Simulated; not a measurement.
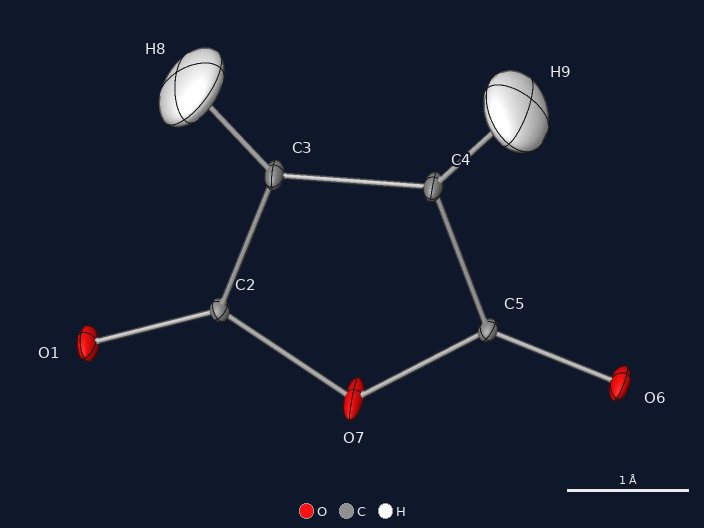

Displacement ellipsoids at the 50 % level, enlarged 1.5 times, from the internal vibrations of the free molecule (harmonic, no overall translation or rotation; no half-axis is drawn under 0.075 Å). Vibrations computed with RKS PBE0-D4/def2-TZVP. Temperature: 600 K.

List U_eq and the three principal root-mean-square amplitudes for each kind of atom.

```tsv
atom	U_eq (Å²)	rms amplitudes (Å)
O1, O6	0.0042	0.035, 0.050, 0.093
C2, C5	0.0020	0.034, 0.040, 0.056
C3, C4	0.0029	0.035, 0.043, 0.075
O7	0.0064	0.035, 0.043, 0.127
H8, H9	0.0222	0.081, 0.139, 0.202
```

Timing: a run of the PBE0-D4/def2-TZVP vibrational analysis behind this (9 atoms in its input) needed 2.5 min of wall time on 4 threads of Arm Neoverse V1. The host was shared, and the program was a development build.
